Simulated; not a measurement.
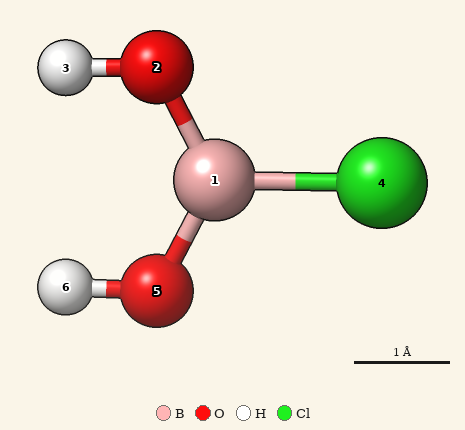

*The input geometry (ball-and-stick view, seen at a tilt; atoms are numbered from 1 in the order of the input).*

**Molecular dynamics of BH₂ClO₂ (part 1 of 3)**

System: BH₂ClO₂.
Method: RKS PBE0-D4/def2-SVP.

It belongs to a series of runs on one base structure; here: dynamics from the start. Figures and captions count atoms from 1; the log counts them from 0 in places.

Input file
```yaml
crystal:
  periodic: [false, false, false]
  atoms:
    - { symbol: B, position_ang: [0.004655, -0.113003, -0.025191] }
    - { symbol: O, position_ang: [-0.00089, -0.081709, 1.329458] }
    - { symbol: H, position_ang: [-0.854683, -0.242629, 1.74129] }
    - { symbol: Cl, position_ang: [1.550039, 0.190547, -0.822902] }
    - { symbol: O, position_ang: [-1.060461, -0.355469, -0.826904] }
    - { symbol: H, position_ang: [-1.88926, -0.525837, -0.370151] }
basis:
  gaussian: { orbitals: def2-SVP }
hamiltonian:
  xc: pbe0
  dispersion: d4
md:
  timestep: 0.5
  n_steps: 166
  ensemble: nvt_nose_hoover
  temperature: 2000.0
  initial_velocities: maxwell_boltzmann
  seed: 872461
  nose_hoover: { tau: 50.0, chain_length: 3 }
```

Launch command:
```bash
dft run input.yaml --threads 1 --pin off --max-ram 2048MiB --backend cpu --events-out ev --progress --plain --runs-dir out
```

What the program printed
```
Engine: dft, aarch64-unknown-linux-gnu
Functional definition: PBE0
  parameter a = 0.25
  parameter kappa = 0.804
  parameter beta = 0.06672455060314922
  exchange = (1 - a)*pbe_x(kappa = kappa, mu = beta*pi^2/3) + a*exact_x
  correlation = pbe_c(beta = beta)
728 factors; integrals over basis functions are off by at most 4.0e-4 eV
mean field evaluation 1: about -17307.1979 eV, gradient 5.7e1 eV
mean field evaluation 2: about -17302.6156 eV, gradient 7.6e1 eV
mean field evaluation 4: about -17312.6324 eV, gradient 9.2e-1 eV
mean field evaluation 8: about -17312.6823 eV, gradient 2.5e-2 eV
mean field -17312.68232356 eV, -636.2293404332 hartree, gradient 1.8e-5 eV, S^2 0.000000; 0 other end points of the search recorded, 0 dependent functions left out
the calculation of the forces begins
reference -17312.68234231 eV, -636.2293411223 hartree; 20, 20 occupied and 50, 50 virtual orbitals, 728 factors
md step     0: t =     0.00 fs  T =  2000.0 K  F+E_penalty+E_count = -17312.76459472 eV  E_kin = 1.034080 eV  conserved = -17311.73051473 eV  (24 SCF iters)
these checks for a lower state are left out or cut short: starts, cluster_reference, orbital_swaps, neighbouring_geometries, increment
728 factors; integrals over basis functions are off by at most 4.0e-4 eV
mean field evaluation 16: about -17312.5200 eV, gradient 3.6e0 eV
mean field -17312.59941138 eV, -636.2262934668 hartree, gradient 1.3e-5 eV, S^2 0.000000; 0 other end points of the search recorded, 0 dependent functions left out
the calculation of the forces begins
reference -17312.59943014 eV, -636.2262941562 hartree; 20, 20 occupied and 50, 50 virtual orbitals, 728 factors
md step     1: t =     0.50 fs  T =  1852.0 K  F+E_penalty+E_count = -17312.68164813 eV  E_kin = 0.957551 eV  conserved = -17311.72409932 eV  (31 SCF iters, 3 dispersion substeps)
[... from here on the SCF iterations and repeated set-up lines of each step are left out, up to the last step ...]
md step     2: t =     1.00 fs  T =  1500.1 K  F+E_penalty+E_count = -17312.49386956 eV  E_kin = 0.775623 eV  conserved = -17311.71826470 eV  (30 SCF iters, 3 dispersion substeps)
md step     3: t =     1.50 fs  T =  1104.0 K  F+E_penalty+E_count = -17312.28516057 eV  E_kin = 0.570804 eV  conserved = -17311.71441966 eV  (31 SCF iters, 3 dispersion substeps)
md step     4: t =     2.00 fs  T =   777.9 K  F+E_penalty+E_count = -17312.11442631 eV  E_kin = 0.402231 eV  conserved = -17311.71233347 eV  (31 SCF iters, 3 dispersion substeps)
md step     5: t =     2.50 fs  T =   587.3 K  F+E_penalty+E_count = -17312.01493165 eV  E_kin = 0.303635 eV  conserved = -17311.71153137 eV  (31 SCF iters, 3 dispersion substeps)
md step     6: t =     3.00 fs  T =   557.9 K  F+E_penalty+E_count = -17311.99980662 eV  E_kin = 0.288442 eV  conserved = -17311.71172263 eV  (32 SCF iters, 3 dispersion substeps)
md step     7: t =     3.50 fs  T =   684.0 K  F+E_penalty+E_count = -17312.06599308 eV  E_kin = 0.353661 eV  conserved = -17311.71287184 eV  (32 SCF iters, 3 dispersion substeps)
md step     8: t =     4.00 fs  T =   929.5 K  F+E_penalty+E_count = -17312.19491884 eV  E_kin = 0.480583 eV  conserved = -17311.71516587 eV  (32 SCF iters, 3 dispersion substeps)
md step     9: t =     4.50 fs  T =  1223.8 K  F+E_penalty+E_count = -17312.35036760 eV  E_kin = 0.632749 eV  conserved = -17311.71889477 eV  (30 SCF iters, 3 dispersion substeps)
md step    10: t =     5.00 fs  T =  1457.7 K  F+E_penalty+E_count = -17312.47585880 eV  E_kin = 0.753686 eV  conserved = -17311.72405820 eV  (30 SCF iters, 3 dispersion substeps)
md step    11: t =     5.50 fs  T =  1492.8 K  F+E_penalty+E_count = -17312.49845917 eV  E_kin = 0.771852 eV  conserved = -17311.72920697 eV  (30 SCF iters, 3 dispersion substeps)
md step    12: t =     6.00 fs  T =  1219.5 K  F+E_penalty+E_count = -17312.35674396 eV  E_kin = 0.630534 eV  conserved = -17311.72950302 eV  (31 SCF iters, 3 dispersion substeps)
md step    13: t =     6.50 fs  T =   696.8 K  F+E_penalty+E_count = -17312.07513716 eV  E_kin = 0.360283 eV  conserved = -17311.71867521 eV  (30 SCF iters, 3 dispersion substeps)
md step    14: t =     7.00 fs  T =   266.7 K  F+E_penalty+E_count = -17311.83707743 eV  E_kin = 0.137881 eV  conserved = -17311.70331347 eV  (30 SCF iters, 3 dispersion substeps)
md step    15: t =     7.50 fs  T =   318.2 K  F+E_penalty+E_count = -17311.86529823 eV  E_kin = 0.164535 eV  conserved = -17311.70508877 eV  (25 SCF iters, 3 dispersion substeps)
md step    16: t =     8.00 fs  T =   806.7 K  F+E_penalty+E_count = -17312.13419879 eV  E_kin = 0.417104 eV  conserved = -17311.72187170 eV  (30 SCF iters, 3 dispersion substeps)
md step    17: t =     8.50 fs  T =  1299.8 K  F+E_penalty+E_count = -17312.39771087 eV  E_kin = 0.672054 eV  conserved = -17311.73134083 eV  (29 SCF iters, 3 dispersion substeps)
md step    18: t =     9.00 fs  T =  1483.6 K  F+E_penalty+E_count = -17312.48929337 eV  E_kin = 0.767077 eV  conserved = -17311.72915083 eV  (30 SCF iters, 3 dispersion substeps)
md step    19: t =     9.50 fs  T =  1349.5 K  F+E_penalty+E_count = -17312.41231058 eV  E_kin = 0.697737 eV  conserved = -17311.72282222 eV  (30 SCF iters, 3 dispersion substeps)
md step    20: t =    10.00 fs  T =  1042.5 K  F+E_penalty+E_count = -17312.24690285 eV  E_kin = 0.538995 eV  conserved = -17311.71730908 eV  (30 SCF iters, 3 dispersion substeps)
md step    21: t =    10.50 fs  T =   713.4 K  F+E_penalty+E_count = -17312.07233497 eV  E_kin = 0.368852 eV  conserved = -17311.71377435 eV  (31 SCF iters, 3 dispersion substeps)
md step    22: t =    11.00 fs  T =   467.5 K  F+E_penalty+E_count = -17311.94269543 eV  E_kin = 0.241699 eV  conserved = -17311.71192615 eV  (31 SCF iters, 3 dispersion substeps)
md step    23: t =    11.50 fs  T =   362.7 K  F+E_penalty+E_count = -17311.88743521 eV  E_kin = 0.187545 eV  conserved = -17311.71130211 eV  (31 SCF iters, 3 dispersion substeps)
md step    24: t =    12.00 fs  T =   419.8 K  F+E_penalty+E_count = -17311.91681353 eV  E_kin = 0.217073 eV  conserved = -17311.71164285 eV  (32 SCF iters, 3 dispersion substeps)
md step    25: t =    12.50 fs  T =   628.7 K  F+E_penalty+E_count = -17312.02541444 eV  E_kin = 0.325077 eV  conserved = -17311.71294153 eV  (31 SCF iters, 3 dispersion substeps)
md step    26: t =    13.00 fs  T =   949.1 K  F+E_penalty+E_count = -17312.19240227 eV  E_kin = 0.490717 eV  conserved = -17311.71540327 eV  (30 SCF iters, 3 dispersion substeps)
md step    27: t =    13.50 fs  T =  1305.9 K  F+E_penalty+E_count = -17312.37913488 eV  E_kin = 0.675181 eV  conserved = -17311.71932720 eV  (30 SCF iters, 3 dispersion substeps)
md step    28: t =    14.00 fs  T =  1584.6 K  F+E_penalty+E_count = -17312.52645230 eV  E_kin = 0.819297 eV  conserved = -17311.72470688 eV  (30 SCF iters, 3 dispersion substeps)
md step    29: t =    14.50 fs  T =  1641.9 K  F+E_penalty+E_count = -17312.55885407 eV  E_kin = 0.848947 eV  conserved = -17311.72993331 eV  (31 SCF iters, 3 dispersion substeps)
md step    30: t =    15.00 fs  T =  1370.1 K  F+E_penalty+E_count = -17312.41557027 eV  E_kin = 0.708411 eV  conserved = -17311.72953137 eV  (30 SCF iters, 3 dispersion substeps)
md step    31: t =    15.50 fs  T =   853.0 K  F+E_penalty+E_count = -17312.13386162 eV  E_kin = 0.441051 eV  conserved = -17311.71695464 eV  (30 SCF iters, 3 dispersion substeps)
md step    32: t =    16.00 fs  T =   473.5 K  F+E_penalty+E_count = -17311.92137518 eV  E_kin = 0.244835 eV  conserved = -17311.70178221 eV  (26 SCF iters, 3 dispersion substeps)
md step    33: t =    16.50 fs  T =   606.4 K  F+E_penalty+E_count = -17311.99466675 eV  E_kin = 0.313551 eV  conserved = -17311.70729922 eV  (30 SCF iters, 3 dispersion substeps)
md step    34: t =    17.00 fs  T =  1119.8 K  F+E_penalty+E_count = -17312.27661038 eV  E_kin = 0.578980 eV  conserved = -17311.72538430 eV  (30 SCF iters, 3 dispersion substeps)
md step    35: t =    17.50 fs  T =  1540.8 K  F+E_penalty+E_count = -17312.49893772 eV  E_kin = 0.796664 eV  conserved = -17311.73251442 eV  (31 SCF iters, 3 dispersion substeps)
md step    36: t =    18.00 fs  T =  1603.9 K  F+E_penalty+E_count = -17312.52411084 eV  E_kin = 0.829275 eV  conserved = -17311.72806338 eV  (30 SCF iters, 3 dispersion substeps)
md step    37: t =    18.50 fs  T =  1362.2 K  F+E_penalty+E_count = -17312.38905772 eV  E_kin = 0.704322 eV  conserved = -17311.72082291 eV  (30 SCF iters, 3 dispersion substeps)
md step    38: t =    19.00 fs  T =   991.8 K  F+E_penalty+E_count = -17312.18965444 eV  E_kin = 0.512783 eV  conserved = -17311.71527343 eV  (31 SCF iters, 3 dispersion substeps)
md step    39: t =    19.50 fs  T =   648.3 K  F+E_penalty+E_count = -17312.00720712 eV  E_kin = 0.335195 eV  conserved = -17311.71207464 eV  (31 SCF iters, 3 dispersion substeps)
md step    40: t =    20.00 fs  T =   428.9 K  F+E_penalty+E_count = -17311.89126704 eV  E_kin = 0.221743 eV  conserved = -17311.71071686 eV  (30 SCF iters, 3 dispersion substeps)
md step    41: t =    20.50 fs  T =   377.4 K  F+E_penalty+E_count = -17311.86373948 eV  E_kin = 0.195129 eV  conserved = -17311.71068636 eV  (32 SCF iters, 3 dispersion substeps)
md step    42: t =    21.00 fs  T =   496.7 K  F+E_penalty+E_count = -17311.92544817 eV  E_kin = 0.256804 eV  conserved = -17311.71171879 eV  (32 SCF iters, 3 dispersion substeps)
md step    43: t =    21.50 fs  T =   756.0 K  F+E_penalty+E_count = -17312.06007021 eV  E_kin = 0.390876 eV  conserved = -17311.71375392 eV  (32 SCF iters, 3 dispersion substeps)
md step    44: t =    22.00 fs  T =  1093.9 K  F+E_penalty+E_count = -17312.23559340 eV  E_kin = 0.565602 eV  conserved = -17311.71681032 eV  (30 SCF iters, 3 dispersion substeps)
md step    45: t =    22.50 fs  T =  1420.1 K  F+E_penalty+E_count = -17312.40512348 eV  E_kin = 0.734224 eV  conserved = -17311.72085771 eV  (30 SCF iters, 3 dispersion substeps)
md step    46: t =    23.00 fs  T =  1619.9 K  F+E_penalty+E_count = -17312.50930828 eV  E_kin = 0.837568 eV  conserved = -17311.72555469 eV  (30 SCF iters, 3 dispersion substeps)
md step    47: t =    23.50 fs  T =  1574.6 K  F+E_penalty+E_count = -17312.48535450 eV  E_kin = 0.814156 eV  conserved = -17311.72911510 eV  (30 SCF iters, 3 dispersion substeps)
md step    48: t =    24.00 fs  T =  1228.7 K  F+E_penalty+E_count = -17312.29997113 eV  E_kin = 0.635301 eV  conserved = -17311.72623132 eV  (30 SCF iters, 3 dispersion substeps)
md step    49: t =    24.50 fs  T =   730.3 K  F+E_penalty+E_count = -17312.02611201 eV  E_kin = 0.377599 eV  conserved = -17311.71267034 eV  (30 SCF iters, 3 dispersion substeps)
md step    50: t =    25.00 fs  T =   466.4 K  F+E_penalty+E_count = -17311.87736917 eV  E_kin = 0.241161 eV  conserved = -17311.70199464 eV  (25 SCF iters, 3 dispersion substeps)
md step    51: t =    25.50 fs  T =   692.0 K  F+E_penalty+E_count = -17312.00241526 eV  E_kin = 0.357783 eV  conserved = -17311.71205158 eV  (30 SCF iters, 3 dispersion substeps)
md step    52: t =    26.00 fs  T =  1163.5 K  F+E_penalty+E_count = -17312.25911076 eV  E_kin = 0.601583 eV  conserved = -17311.72763304 eV  (30 SCF iters, 3 dispersion substeps)
md step    53: t =    26.50 fs  T =  1451.5 K  F+E_penalty+E_count = -17312.40720516 eV  E_kin = 0.750508 eV  conserved = -17311.73065939 eV  (30 SCF iters, 3 dispersion substeps)
md step    54: t =    27.00 fs  T =  1395.1 K  F+E_penalty+E_count = -17312.36782559 eV  E_kin = 0.721316 eV  conserved = -17311.72472918 eV  (30 SCF iters, 3 dispersion substeps)
md step    55: t =    27.50 fs  T =  1098.5 K  F+E_penalty+E_count = -17312.20379278 eV  E_kin = 0.567969 eV  conserved = -17311.71782731 eV  (31 SCF iters, 3 dispersion substeps)
md step    56: t =    28.00 fs  T =   735.5 K  F+E_penalty+E_count = -17312.00859592 eV  E_kin = 0.380283 eV  conserved = -17311.71315357 eV  (30 SCF iters, 3 dispersion substeps)
md step    57: t =    28.50 fs  T =   438.6 K  F+E_penalty+E_count = -17311.85094089 eV  E_kin = 0.226766 eV  conserved = -17311.71087634 eV  (31 SCF iters, 3 dispersion substeps)
md step    58: t =    29.00 fs  T =   277.6 K  F+E_penalty+E_count = -17311.76602681 eV  E_kin = 0.143515 eV  conserved = -17311.71038162 eV  (32 SCF iters, 3 dispersion substeps)
md step    59: t =    29.50 fs  T =   270.6 K  F+E_penalty+E_count = -17311.76215911 eV  E_kin = 0.139894 eV  conserved = -17311.71105741 eV  (32 SCF iters, 3 dispersion substeps)
md step    60: t =    30.00 fs  T =   400.5 K  F+E_penalty+E_count = -17311.82946257 eV  E_kin = 0.207069 eV  conserved = -17311.71235204 eV  (32 SCF iters, 3 dispersion substeps)
md step    61: t =    30.50 fs  T =   631.7 K  F+E_penalty+E_count = -17311.94853136 eV  E_kin = 0.326602 eV  conserved = -17311.71373109 eV  (31 SCF iters, 3 dispersion substeps)
md step    62: t =    31.00 fs  T =   925.3 K  F+E_penalty+E_count = -17312.09872720 eV  E_kin = 0.478429 eV  conserved = -17311.71494560 eV  (30 SCF iters, 3 dispersion substeps)
md step    63: t =    31.50 fs  T =  1244.7 K  F+E_penalty+E_count = -17312.26160927 eV  E_kin = 0.643571 eV  conserved = -17311.71672787 eV  (30 SCF iters, 3 dispersion substeps)
md step    64: t =    32.00 fs  T =  1534.6 K  F+E_penalty+E_count = -17312.41031297 eV  E_kin = 0.793428 eV  conserved = -17311.72082456 eV  (30 SCF iters, 3 dispersion substeps)
md step    65: t =    32.50 fs  T =  1684.1 K  F+E_penalty+E_count = -17312.48784768 eV  E_kin = 0.870731 eV  conserved = -17311.72720086 eV  (30 SCF iters, 3 dispersion substeps)
md step    66: t =    33.00 fs  T =  1554.5 K  F+E_penalty+E_count = -17312.41678285 eV  E_kin = 0.803740 eV  conserved = -17311.72936395 eV  (30 SCF iters, 3 dispersion substeps)
md step    67: t =    33.50 fs  T =  1162.3 K  F+E_penalty+E_count = -17312.19739035 eV  E_kin = 0.600964 eV  conserved = -17311.71803164 eV  (25 SCF iters, 3 dispersion substeps)
md step    68: t =    34.00 fs  T =   850.4 K  F+E_penalty+E_count = -17312.01672712 eV  E_kin = 0.439674 eV  conserved = -17311.70263109 eV  (30 SCF iters, 3 dispersion substeps)
md step    69: t =    34.50 fs  T =   991.4 K  F+E_penalty+E_count = -17312.09121065 eV  E_kin = 0.512577 eV  conserved = -17311.70791501 eV  (30 SCF iters, 3 dispersion substeps)
md step    70: t =    35.00 fs  T =  1464.7 K  F+E_penalty+E_count = -17312.34780742 eV  E_kin = 0.757324 eV  conserved = -17311.72478468 eV  (30 SCF iters, 3 dispersion substeps)
md step    71: t =    35.50 fs  T =  1828.9 K  F+E_penalty+E_count = -17312.53471553 eV  E_kin = 0.945615 eV  conserved = -17311.73020275 eV  (31 SCF iters, 3 dispersion substeps)
md step    72: t =    36.00 fs  T =  1858.4 K  F+E_penalty+E_count = -17312.53712473 eV  E_kin = 0.960892 eV  conserved = -17311.72499584 eV  (30 SCF iters, 3 dispersion substeps)
md step    73: t =    36.50 fs  T =  1624.9 K  F+E_penalty+E_count = -17312.40213502 eV  E_kin = 0.840155 eV  conserved = -17311.71802274 eV  (30 SCF iters, 3 dispersion substeps)
md step    74: t =    37.00 fs  T =  1295.5 K  F+E_penalty+E_count = -17312.22089198 eV  E_kin = 0.669842 eV  conserved = -17311.71324625 eV  (31 SCF iters, 3 dispersion substeps)
md step    75: t =    37.50 fs  T =  1002.1 K  F+E_penalty+E_count = -17312.06201463 eV  E_kin = 0.518151 eV  conserved = -17311.71095832 eV  (31 SCF iters, 3 dispersion substeps)
md step    76: t =    38.00 fs  T =   813.8 K  F+E_penalty+E_count = -17311.96017124 eV  E_kin = 0.420771 eV  conserved = -17311.71042576 eV  (31 SCF iters, 3 dispersion substeps)
md step    77: t =    38.50 fs  T =   749.7 K  F+E_penalty+E_count = -17311.92404361 eV  E_kin = 0.387646 eV  conserved = -17311.71086626 eV  (32 SCF iters, 3 dispersion substeps)
md step    78: t =    39.00 fs  T =   800.2 K  F+E_penalty+E_count = -17311.94738262 eV  E_kin = 0.413736 eV  conserved = -17311.71158957 eV  (32 SCF iters, 3 dispersion substeps)
md step    79: t =    39.50 fs  T =   946.1 K  F+E_penalty+E_count = -17312.01939103 eV  E_kin = 0.489187 eV  conserved = -17311.71212708 eV  (30 SCF iters, 3 dispersion substeps)
md step    80: t =    40.00 fs  T =  1171.2 K  F+E_penalty+E_count = -17312.13146109 eV  E_kin = 0.605539 eV  conserved = -17311.71274205 eV  (30 SCF iters, 3 dispersion substeps)
md step    81: t =    40.50 fs  T =  1452.0 K  F+E_penalty+E_count = -17312.27277975 eV  E_kin = 0.750765 eV  conserved = -17311.71497423 eV  (30 SCF iters, 3 dispersion substeps)
md step    82: t =    41.00 fs  T =  1718.3 K  F+E_penalty+E_count = -17312.40874628 eV  E_kin = 0.888434 eV  conserved = -17311.72075528 eV  (30 SCF iters, 3 dispersion substeps)
md step    83: t =    41.50 fs  T =  1814.4 K  F+E_penalty+E_count = -17312.45814189 eV  E_kin = 0.938137 eV  conserved = -17311.72883710 eV  (30 SCF iters, 3 dispersion substeps)
md step    84: t =    42.00 fs  T =  1563.3 K  F+E_penalty+E_count = -17312.32188263 eV  E_kin = 0.808302 eV  conserved = -17311.73047401 eV  (26 SCF iters, 3 dispersion substeps)
md step    85: t =    42.50 fs  T =  1009.5 K  F+E_penalty+E_count = -17312.01407537 eV  E_kin = 0.521973 eV  conserved = -17311.71518040 eV  (30 SCF iters, 3 dispersion substeps)
md step    86: t =    43.00 fs  T =   600.4 K  F+E_penalty+E_count = -17311.78089264 eV  E_kin = 0.310427 eV  conserved = -17311.69746200 eV  (30 SCF iters, 3 dispersion substeps)
md step    87: t =    43.50 fs  T =   760.5 K  F+E_penalty+E_count = -17311.86945912 eV  E_kin = 0.393221 eV  conserved = -17311.70660053 eV  (30 SCF iters, 3 dispersion substeps)
md step    88: t =    44.00 fs  T =  1286.5 K  F+E_penalty+E_count = -17312.15549535 eV  E_kin = 0.665166 eV  conserved = -17311.72582881 eV  (31 SCF iters, 3 dispersion substeps)
md step    89: t =    44.50 fs  T =  1662.8 K  F+E_penalty+E_count = -17312.34651739 eV  E_kin = 0.859760 eV  conserved = -17311.72972423 eV  (30 SCF iters, 3 dispersion substeps)
md step    90: t =    45.00 fs  T =  1679.2 K  F+E_penalty+E_count = -17312.33972006 eV  E_kin = 0.868228 eV  conserved = -17311.72296690 eV  (30 SCF iters, 3 dispersion substeps)
```

The PBE0-D4/def2-SVP dynamics run behind this (6 atoms in its input) took 5.9 min of wall time on one thread of Arm Neoverse V1, with a peak memory of 0.12 GiB. The host was shared with other jobs. The program was a development build.
